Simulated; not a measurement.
# A hypothetical structure for Ni3Ir

Starting from a made-up structure for Ni3Ir, the aim is the relaxed cell, its shortest contacts and, where a second run follows, its electronic structure.

Calculated with an electronic-structure code; DFT, PBEsol, plane-wave PAW, files of the set soft_1, scalar-relativistic, ferromagnetic start, cell and ions relaxed at zero pressure; PAW set soft_1, in the first sound run; inputs show where later runs differ.

**1. The starting structure**

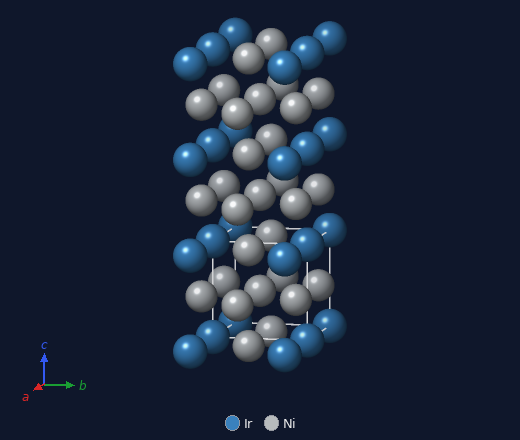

The starting structure, seen slightly off an axis (iridium blue, nickel light grey). 2×1×3 cells are drawn. Some periodic images of atoms are drawn too.

**2. Relaxation of the guess**

The guess takes its coordinates from another compound and its volume from a rule, so the cell and any free coordinates are relaxed together.

Contents of input.yaml:

```yaml
crystal:
  lattice:
    - [3.381, 0.0, 0.0]
    - [0.0, 3.381, 0.0]
    - [0.0, 0.0, 3.381]
  atoms:
    - { symbol: Ir, position: [0.0, 0.0, 0.0], spin: 0.6 }
    - { symbol: Ni, position: [0.5, 0.5, 0.0], spin: 1.0 }
    - { symbol: Ni, position: [0.0, 0.5, 0.5], spin: 1.0 }
    - { symbol: Ni, position: [0.5, 0.0, 0.5], spin: 1.0 }
magnetization:
  spin_polarized: true
kpoints:
  mp_grid: { grid: [8, 8, 8] }
scf:
  occupations: { method: fermi_dirac, width: 0.05 }
hamiltonian:
  xc: pbesol
  pseudopotentials: { kind: paw, paw: { folder: soft_1 }, xc_functional: pbe }
relax:
  f_tol: 0.015
  max_steps: 70
  cell: {}
output:
  forces: true
  stress: true
```

Launch:

```
> dft run input.yaml --threads 4 --pin off --max-ram 8192MiB --backend cpu --events-out ev --progress --plain --runs-dir out
```

Numbers of over 12 decimals in the logs are rounded to 6 here.

The program printed:

```text
Engine: dft, aarch64-unknown-linux-gnu
Pseudopotentials: kind: paw
Pseudopotential: Ir, paw, valence charge 17, recommended cutoff 420 eV (normal), soft_1/Ir.paw
Pseudopotential: Ni, paw, valence charge 18, recommended cutoff 420 eV (normal), soft_1/Ni.paw
Functional definition: PBEsol
  exchange = pbesol_x
  correlation = pbesol_c
Crystal: 4 atoms, lattice volume = 38.649 Å³
Basis set: ecut = 420 eV, 739 PW (Γ), exchange–correlation on 48×48×48 points (8 copies of the dense FFT grid, shifted against one another)
Bands: 45, of which v1, the nominal top of the filled ones, is band 36 counted from 1 (35 counted from 0)
Symmetry: 48 space group operations
Space group: Pm-3m (ITA 221), of the structure as read, at distance tolerance 3.4e-5 Å
Magnetic group: BNS 221.92 (UNI 1594), of the structure as read, at distance tolerance 3.4e-5 Å
k-points: 35 of 512
Non-local potential: Ir, projectors of the file, l = 0: 3, l = 1: 2, l = 2: 2, l = 3: 1
Non-local potential: Ni, projectors of the file, l = 0: 3, l = 1: 2, l = 2: 3, l = 3: 1
PAW form: soft (Blöchl's): semilocal exchange-correlation on the pseudo side does not see the compensation charge
PAW frozen core: Ir, regenerated for the run's functional, and the local potential with it (the file was generated under x = pbe(κ = 0.804, μ = 0.219515), c = pbe(β = 0.066725))
PAW frozen core: Ni, regenerated for the run's functional, and the local potential with it (the file was generated under x = pbe(κ = 0.804, μ = 0.219515), c = pbe(β = 0.066725))
PAW one-centre angular grid: Ir, 590 points (default); XC on 64 Gauss nodes
PAW one-centre angular grid: Ni, 590 points (default); XC on 64 Gauss nodes
Initial density: superposition of atomic densities (chi_scale 0.1, normalization cell)
Starting moments: Σ|m| = 3.6 μB on 4 of 4 sites
Initial wavefunctions: pseudopotential atomic-orbital guess
Functional: x = pbesol(κ = 0.804, μ = 0.123457), c = pbesol(β = 0.046)
SCF iter   1: F=—  HF=-29210.907548 eV  |F-HF|=—  |Δ(HF+E_count)|=         —  Δρ=7.98e-2 (↑5.97e-2 ↓7.98e-2)  dr2=4.13e0  dr2_m=7.13e-2  M=3.116 μB ∫|m|=3.196 μB  β_m=0.30  ethr=3.10e-3  ⟨swp⟩=6.0  Hψ=11202  notcnv=0  defer=3
Mixer restart at iter 1: flushing history
preconditioner: auto → Kerker (q_TF=auto, 3.019 Å⁻¹)  [metal: Δε(μ)=0.011 eV  Ē_g=10.600 eV  σ=0.050 eV  W_gap=0.05  n_scr=18 (ndim 8)  ℏωp=37.3 eV  f_vac=0.000  D(μ)=4.85/eV (n_scr^D=80)]
spin=Collinear: Kerker preconditioning applied to the charge; magnetization (m = ρ↑ − ρ↓) channel mixes plain (no charge-response kernel on spin).
SCF iter   2: F=—  HF=-29210.202838 eV  |F-HF|=—  |Δ(HF+E_count)|=   7.05e-1  Δρ=2.11e-2 (↑2.02e-2 ↓2.11e-2)  dr2=5.28e-1  dr2_m=2.23e-2  M=2.937 μB ∫|m|=3.033 μB  β_m=0.32  ethr=3.10e-3  ⟨swp⟩=2.5  Hψ=5296  notcnv=0  defer=134
SCF iter   3: F=—  HF=-29211.528687 eV  |F-HF|=—  |Δ(HF+E_count)|=    1.33e0  Δρ=2.09e-2 (↑1.41e-2 ↓2.09e-2)  dr2=3.00e-1  dr2_m=4.53e-2  M=2.756 μB ∫|m|=2.868 μB  β_m=0.60  ethr=7.43e-4  ⟨swp⟩=2.3  Hψ=3697  notcnv=0  defer=136
SCF iter   4: F=—  HF=-29213.580549 eV  |F-HF|=—  |Δ(HF+E_count)|=    2.05e0  Δρ=3.82e-2 (↑6.48e-3 ↓3.82e-2)  dr2=4.23e-1  dr2_m=1.32e-1  M=2.318 μB ∫|m|=2.460 μB  β_m=0.13  ethr=4.23e-4  ⟨swp⟩=3.1  Hψ=5598  notcnv=0  defer=139
SCF iter   5: F=—  HF=-29213.409387 eV  |F-HF|=—  |Δ(HF+E_count)|=   1.71e-1  Δρ=1.75e-2 (↑1.75e-2 ↓1.08e-2)  dr2=5.65e-2  dr2_m=5.86e-2  M=2.327 μB ∫|m|=2.452 μB  β_m=0.34  ethr=4.23e-4  ⟨swp⟩=2.6  Hψ=5030  notcnv=0  defer=148
SCF iter   6: F=—  HF=-29214.055910 eV  |F-HF|=—  |Δ(HF+E_count)|=         —  Δρ=9.01e-2 (↑9.01e-2 ↓6.57e-2)  dr2=1.65e-1  dr2_m=2.14e0  M=0.217 μB ∫|m|=0.314 μB  β_m=1.00  ethr=7.95e-5  ⟨swp⟩=2.6  Hψ=5227  notcnv=0  defer=152
Mixer restart at iter 6: flushing history
SCF iter   7: F=—  HF=-29214.258910 eV  |F-HF|=—  |Δ(HF+E_count)|=   2.03e-1  Δρ=4.53e-2 (↑2.84e-2 ↓4.53e-2)  dr2=1.13e0  dr2_m=2.69e-2  M=0.088 μB ∫|m|=0.120 μB  β_m=0.67  ethr=7.04e-5  ⟨swp⟩=3.1  Hψ=7235  notcnv=0  defer=151
SCF iter   8: F=—  HF=-29214.387172 eV  |F-HF|=—  |Δ(HF+E_count)|=   1.28e-1  Δρ=3.56e-2 (↑3.56e-2 ↓2.59e-2)  dr2=6.81e-1  dr2_m=9.30e-3  M=0.048 μB ∫|m|=0.066 μB  β_m=0.52  ethr=7.04e-5  ⟨swp⟩=4.4  Hψ=8783  notcnv=0  defer=146
SCF iter   9: F=—  HF=-29214.076054 eV  |F-HF|=—  |Δ(HF+E_count)|=   3.11e-1  Δρ=9.31e-3 (↑1.74e-3 ↓9.31e-3)  dr2=2.71e-2  dr2_m=7.49e-3  M=0.041 μB ∫|m|=0.058 μB  β_m=0.76  ethr=7.04e-5  ⟨swp⟩=3.1  Hψ=7652  notcnv=0  defer=147
SCF iter  10: F=—  HF=-29214.074284 eV  |F-HF|=—  |Δ(HF+E_count)|=   1.77e-3  Δρ=2.78e-3 (↑2.78e-3 ↓1.97e-3)  dr2=4.12e-3  dr2_m=7.01e-5  M=0.005 μB ∫|m|=0.007 μB  β_m=0.88  ethr=3.82e-5  ⟨swp⟩=2.0  Hψ=4795  notcnv=0  defer=146
SCF iter  11: F=—  HF=-29214.074931 eV  |F-HF|=—  |Δ(HF+E_count)|=   6.46e-4  Δρ=1.40e-3 (↑1.40e-3 ↓6.32e-4)  dr2=8.49e-4  dr2_m=6.75e-5  M=0.004 μB ∫|m|=0.006 μB  β_m=0.92  ethr=5.81e-6  ⟨swp⟩=1.7  Hψ=3549  notcnv=0  defer=146
SCF iter  12: F=—  HF=-29214.074686 eV  |F-HF|=—  |Δ(HF+E_count)|=   2.44e-4  Δρ=2.72e-4 (↑2.72e-4 ↓2.05e-4)  dr2=4.95e-5  dr2_m=4.44e-7  M=0.000 μB ∫|m|=0.001 μB  β_m=0.96  ethr=1.20e-6  ⟨swp⟩=2.0  Hψ=4046  notcnv=0  defer=146
SCF iter  13: F=—  HF=-29214.074677 eV  |F-HF|=—  |Δ(HF+E_count)|=   9.09e-6  Δρ=5.65e-5 (↑4.25e-5 ↓5.65e-5)  dr2=3.52e-6  dr2_m=4.06e-8  M=0.000 μB ∫|m|=0.000 μB  β_m=0.98  ethr=6.97e-8  ⟨swp⟩=2.2  Hψ=4665  notcnv=0  defer=146
SCF iter  14: F=—  HF=-29214.074678 eV  |F-HF|=—  |Δ(HF+E_count)|=   3.98e-7  Δρ=1.40e-5 (↑9.55e-6 ↓1.40e-5)  dr2=2.10e-7  dr2_m=3.57e-9  M=0.000 μB ∫|m|=0.000 μB  β_m=0.99  ethr=4.95e-9  ⟨swp⟩=2.1  Hψ=4760  notcnv=0  defer=146
SCF iter  15: F=—  HF=-29214.074678 eV  |F-HF|=—  |Δ(HF+E_count)|=   2.31e-8  Δρ=2.22e-6 (↑2.22e-6 ↓8.08e-7)  dr2=1.79e-9  dr2_m=3.86e-10  M=0.000 μB ∫|m|=0.000 μB  β_m=0.99  ethr=2.96e-10  ⟨swp⟩=2.0  Hψ=5054  notcnv=0  defer=146
SCF iter  16: F=-29214.074678 eV  HF=-29214.074678 eV  |F-HF|=8.20e-9  |Δ(HF+E_count)|=   2.56e-9  Δρ=2.30e-6 (↑2.30e-6 ↓2.25e-6)  dr2=8.72e-9  dr2_m=6.27e-13  M=0.000 μB ∫|m|=0.000 μB  ethr=2.53e-12  ⟨swp⟩=2.1  Hψ=9958  notcnv=0
WARN: the starting moments were not kept: the SCF closed with an absolute magnetisation of 2.3e-6 μB, where they sum to 3.6 μB in size (4 sites). That is at most 0.1 of that sum. Measured as dr2_m measures the in/out step, that magnetisation stands 3.3e-12 eV from none, at or under the dr2_threshold of 1.0e-7 eV: it is no larger than a step whose dr2_m would equal this threshold. The system may hold no moment; this S [...]
SCF 1 converged in 16 iterations: F = -29214.074678 eV  dr2 = 8.72e-9
[...]
SCF iter  10: F=-29215.206931 eV  HF=-29215.206931 eV  |F-HF|=5.62e-8  |Δ(HF+E_count)|=   8.61e-9  Δρ=6.55e-6 (↑6.55e-6 ↓6.06e-6)  dr2=6.18e-8  dr2_m=3.72e-11  M=-0.000 μB ∫|m|=0.000 μB  ethr=2.85e-10  ⟨swp⟩=2.6  Hψ=10138  notcnv=0
the starting moments were not kept: the SCF closed with an absolute magnetisation of 3.7e-5 μB, where they sum to 3.6 μB in size (4 sites). That is at most 0.1 of that sum. Measured as dr2_m measures the in/out step, that magnetisation stands 8.4e-10 eV from none, at or under the dr2_threshold of 4.0e-7 eV: it is no larger than a step whose dr2_m would equal this threshold.
SCF 3 converged in 10 iterations: F = -29215.206931 eV  dr2 = 6.18e-8
relax step   3: F+E_penalty+E_count = -29215.20693142 eV  Δ(F+E_penalty+E_count) = -1.215e-1 eV  max|allowed force component| = 2.630e-29 eV/Å  Δτ_max = 0.0000 Å  P = +3.860 GPa  Ω = 44.688 Å³  energy of the carried Pulay correction = -4.642e-3 eV  (10 SCF iters, dr2 threshold 4.00e-7 eV, accepted)
[...]
relax step   4: F+E_penalty+E_count = -29215.21360441 eV  Δ(F+E_penalty+E_count) = -6.673e-3 eV  max|allowed force component| = 4.733e-29 eV/Å  Δτ_max = 0.0000 Å  P = -0.059 GPa  Ω = 45.294 Å³  energy of the carried Pulay correction = -5.071e-3 eV  (12 SCF iters, dr2 threshold 4.00e-7 eV, accepted)
[...]
relax step   5: F+E_penalty+E_count = -29215.21361277 eV  Δ(F+E_penalty+E_count) = -8.354e-6 eV  max|allowed force component| = 1.181e-28 eV/Å  Δτ_max = 0.0000 Å  P = -0.002 GPa  Ω = 45.285 Å³  energy of the carried Pulay correction = -5.065e-3 eV  (7 SCF iters, dr2 threshold 8.64e-9 eV, accepted)
[...]
relax step   6: F+E_penalty+E_count = -29215.22285224 eV  Δ(F+E_penalty+E_count) = -9.239e-3 eV  max|allowed force component| = 9.072e-29 eV/Å  Δτ_max = 0.0000 Å  P = +0.435 GPa  Ω = 45.285 Å³  stress off target by 4.35e-1 GPa  SCF on the basis re-selected at this cell (its energy is not comparable with the rows above)  (12 SCF iters)
[...]
relax step   7: F+E_penalty+E_count = -29215.22291220 eV  Δ(F+E_penalty+E_count) = -5.995e-5 eV  max|allowed force component| = 1.183e-29 eV/Å  Δτ_max = 0.0000 Å  P = +0.013 GPa  Ω = 45.355 Å³  energy of the carried Pulay correction = -3.847e-5 eV  (8 SCF iters, dr2 threshold 4.00e-7 eV, accepted)
iter 1 solved again at ethr=3.36e-8 eV; its pass at ethr=3.10e-3 eV (dr2=2.38e-5 eV) is discarded
SCF iter   1: F=—  HF=-29215.222901 eV  |F-HF|=—  |Δ(HF+E_count)|=         —  Δρ=6.82e-5 (↑6.82e-5 ↓6.81e-5)  dr2=1.81e-7  dr2_m=2.74e-10  M=-0.000 μB ∫|m|=0.000 μB  β_m=0.65  ethr=3.36e-8  ⟨swp⟩=3.2  Hψ=20185  notcnv=0
preconditioner: auto → none  [metal: Δε(μ)=0.024 eV  Ē_g=9.533 eV  σ=0.050 eV  W_gap=0.12  n_scr=6 (ndim 8)  ℏωp=34.4 eV  f_vac=0.000  D(μ)=6.46/eV (n_scr^D=92)]
SCF iter   2: F=—  HF=-29215.222915 eV  |F-HF|=—  |Δ(HF+E_count)|=   1.46e-5  Δρ=2.41e-5 (↑2.40e-5 ↓2.41e-5)  dr2=2.96e-8  dr2_m=1.10e-10  M=-0.000 μB ∫|m|=0.000 μB  β_m=0.62  ethr=2.54e-10  ⟨swp⟩=2.2  Hψ=5100  notcnv=0
SCF iter   3: F=—  HF=-29215.222916 eV  |F-HF|=—  |Δ(HF+E_count)|=   2.99e-7  Δρ=8.57e-6 (↑8.57e-6 ↓7.69e-6)  dr2=5.16e-8  dr2_m=1.11e-10  M=-0.000 μB ∫|m|=0.000 μB  β_m=0.44  ethr=4.17e-11  ⟨swp⟩=2.0  Hψ=5667  notcnv=0
SCF iter   4: F=—  HF=-29215.222916 eV  |F-HF|=—  |Δ(HF+E_count)|=   7.87e-9  Δρ=1.10e-6 (↑1.10e-6 ↓2.40e-7)  dr2=3.55e-10  dr2_m=1.21e-10  M=-0.000 μB ∫|m|=0.000 μB  β_m=0.65  ethr=4.17e-11  ⟨swp⟩=2.5  Hψ=5595  notcnv=0
SCF iter   5: F=—  HF=-29215.222916 eV  |F-HF|=—  |Δ(HF+E_count)|=   6.38e-9  Δρ=7.80e-7 (↑7.80e-7 ↓3.09e-7)  dr2=1.06e-10  dr2_m=1.09e-10  M=-0.000 μB ∫|m|=0.000 μB  β_m=0.82  ethr=1.00e-12  ⟨swp⟩=2.2  Hψ=4103  notcnv=0
SCF iter   6: F=—  HF=-29215.222916 eV  |F-HF|=—  |Δ(HF+E_count)|=  4.37e-10  Δρ=4.14e-7 (↑4.14e-7 ↓3.70e-7)  dr2=2.73e-10  dr2_m=3.24e-11  M=0.000 μB ∫|m|=0.000 μB  β_m=0.65  ethr=1.00e-12  ⟨swp⟩=2.0  Hψ=4778  notcnv=0
SCF iter   7: F=—  HF=-29215.222916 eV  |F-HF|=—  |Δ(HF+E_count)|=  1.82e-10  Δρ=2.20e-7 (↑2.20e-7 ↓1.44e-7)  dr2=2.00e-11  dr2_m=1.09e-11  M=0.000 μB ∫|m|=0.000 μB  β_m=0.69  ethr=1.00e-12  ⟨swp⟩=2.0  Hψ=4190  notcnv=0
SCF iter   8: F=-29215.222916 eV  HF=-29215.222916 eV  |F-HF|=2.18e-11  |Δ(HF+E_count)|=  1.20e-10  Δρ=9.71e-8 (↑9.46e-8 ↓9.71e-8)  dr2=2.80e-11  dr2_m=2.40e-15  M=0.000 μB ∫|m|=0.000 μB  ethr=1.00e-12  ⟨swp⟩=3.0  Hψ=10543  notcnv=0
the starting moments were not kept: the SCF closed with an absolute magnetisation of 2.8e-7 μB, where they sum to 3.6 μB in size (4 sites). That is at most 0.1 of that sum. Measured as dr2_m measures the in/out step, that magnetisation stands 5.0e-14 eV from none, at or under the dr2_threshold of 4.0e-11 eV: it is no larger than a step whose dr2_m would equal this threshold.
SCF 8 converged in 8 iterations: F = -29215.222916 eV  dr2 = 2.80e-11
relax step   8: F+E_penalty+E_count = -29215.22291569 eV  Δ(F+E_penalty+E_count) = -3.498e-6 eV  max|allowed force component| = 3.155e-29 eV/Å  Δτ_max = 0.0000 Å  P = +0.013 GPa  Ω = 45.355 Å³  stress off target by 1.29e-2 GPa  SCF on the basis re-selected at this cell (its energy is not comparable with the rows above)  (8 SCF iters)
basis re-selected at this cell: Δ(F+E_penalty+E_count) = -3.498e-6 eV, ΔP = +0.000 GPa vs the last step (what re-selecting the basis moved, of the pressure what is left beyond the Pulay correction that the steps carried, after the strain that the cell walked since its last selection, with what the two solves' SCF thresholds leave and, on support functions, any second-order correction that the steps lacked; it is no m [...]
SCF converged after 8 iterations
Magnetization: 0.0000 μB (35.5000 up, 35.5000 down)
Absolute magnetization: 0.0000 μB (∫|ρ↑−ρ↓|, with the PAW one-centre terms)
Spin contamination: 0.0000 ħ² per cell (⟨S²⟩ above its minimum at these occupations)
Per-site moments (μB) at R_I (Å): [(4.78410931052793e-8, 1.040203), (7.56600858891974e-8, 1.040203), (7.566008560092424e-8, 1.040203), (7.566008557802958e-8, 1.040203)]
Free energy (F): -29215.222916 eV
Harris-Foulkes:  -29215.222916 eV  (|F-HF|=2.18e-11)
Internal energy: -29215.167890 eV  (E = F + TS)
E sigma→0 (E₀):  -29215.195403 eV
Entropy (-TS):   -0.055026 eV (-13.756 meV/atom)
Fermi energy:    20.784625 eV
--- Per-component energies (eV) ---
  E_band       = -872.839954
  E_kinetic    = 1562.012603
  E_local      = -9273.577161  (includes V_loc(G=0)·N_el)
  E_nonlocal   = -152.447354
  E_hartree    = 4877.023726
  E_xc         = -567.031991
  E_vxc        = -694.487309  (∫ρ·V_xc dr)
  E_paw        = -13993.303239  (= ΣΔE_a)
  E_vpaw       = -2068.390800  (= ΣTr[D̂ρ^β])
  E_aug_tail   = 0.002783  (compensation charges beyond the density's cutoff)
  E_ewald      = -11668.704472
  E_core_change = 0.857216  (= ΣΔE_core)
  E_smearing   = -0.055026  (= −TS)
  E_closure    = -0.000000  (closes the sum)
  Σ components = -29215.222916   (vs F -29215.222916, Δ=0.00e0)
--- Forces (eV/Å), atoms counted from 1 ---
  atom   1  Ir     0.00000000    -0.00000000     0.00000000
  atom   2  Ni    -0.00000000    -0.00000000    -0.00000000
  atom   3  Ni    -0.00000000    -0.00000000    -0.00000000
  atom   4  Ni     0.00000000     0.00000000    -0.00000000
  max |Σ_I F_I| component: 4.21e-29 eV/Å
--- Stress (GPa, compression-positive) ---
        0.012859       0.000000       0.000000
        0.000000       0.012859      -0.000000
        0.000000      -0.000000       0.012859
  P = ⅓ Tr σ = 0.0129 GPa (0.129 kbar)
--- Relaxed structure (6 steps of the walk, 6 accepted, 2 SCFs on fresh bases) ---
  F+E_penalty+E_count = -29215.22291569 eV   max|allowed force component| = 3.155e-29 eV/Å   (the final SCF, on the basis selected at the relaxed cell)
  cell:  # Å, volume = 45.3553 Å³
    - [3.566229, 0, 0]
    - [0, 3.566229, 0]
    - [0, 0.0, 3.566229]
  atoms:
    - { symbol: Ir, position: [0, 0, 0] }
    - { symbol: Ni, position: [0.5, 0.5, 0] }
    - { symbol: Ni, position: [0, 0.5, 0.5] }
    - { symbol: Ni, position: [0.5, 0, 0.5] }
```

It took 21 s on 4 threads of Arm Neoverse V1, shared host; peak memory 0.44 GiB.

Relaxation path:

```csv
step,energy less that of the first step (eV),largest force component (eV/Å),pressure (GPa),volume (Å³)
1,0.0000,0.0000,64.06,38.65
2,-1.0108,0.0000,17.82,42.83
3,-1.1323,0.0000,3.86,44.69
4,-1.1389,0.0000,-0.06,45.29
5,-1.1389,0.0000,0.00,45.28
6*,-1.1482,0.0000,0.44,45.28
7,-1.1482,0.0000,0.01,45.36
8*,-1.1482,0.0000,0.01,45.36
```

Relaxation steps marked * repeat the geometry before them on a plane-wave basis chosen anew for their cell, so energy and pressure can jump there.

The run keeps the 48 symmetry operations that it works with, so distortions that break them were not tested.

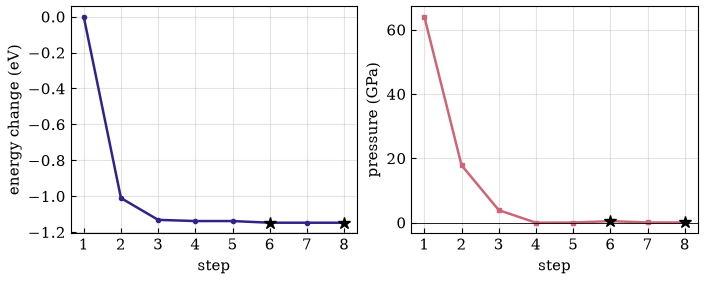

Energy and pressure along the relaxation. Stars mark steps on a basis chosen anew.

```csv
"conventional cell, symmetrised",before,after,change
a (Å),3.381,3.566,+5.5 %
b (Å),3.381,3.566,+5.5 %
c (Å),3.381,3.566,+5.5 %
volume (Å³/atom),9.66,11.34,+17.4 %
```

The relaxed structure:

```xyz
4
Lattice="3.5662 0.0000 0.0000 0.0000 3.5662 0.0000 0.0000 0.0000 3.5662" Properties=species:S:1:pos:R:3 pbc="T T T"
Ir    0.0000    0.0000    0.0000
Ni    1.7831    1.7831    0.0000
Ni    0.0000    1.7831    1.7831
Ni    1.7831    0.0000    1.7831
```

This step gave:

```
free energy             : -29215.2229 eV
energy at zero smearing : -29215.1954 eV
smearing term TS        : 0.05503 eV
Fermi energy            : 20.78 eV
electrons               : 71
symmetry operations     : 48
pressure                : 0.01286 GPa
```

The shortest distance of each pair, which need not be the same contact before and after:

```csv
pair,guess (Å),relaxed (Å)
Ir–Ni,2.391,2.522
Ni–Ni,2.391,2.522
Ir–Ir,3.381,3.566
```

The relaxation ends with a pressure of 0.01 GPa. No moment survives the cycle: this start ends non-magnetic.

(Continued in part 2 of 2.)

[Logs are printed without paths, hosts, clocks, repeated set-up lines and the standing remarks that a program may print on its own settings, such as how far it seeks lower states.]

[Hosts, paths, dates, database ids (printed as entryN), source tags and the programs' standing remarks are cut or masked in the printed files.]
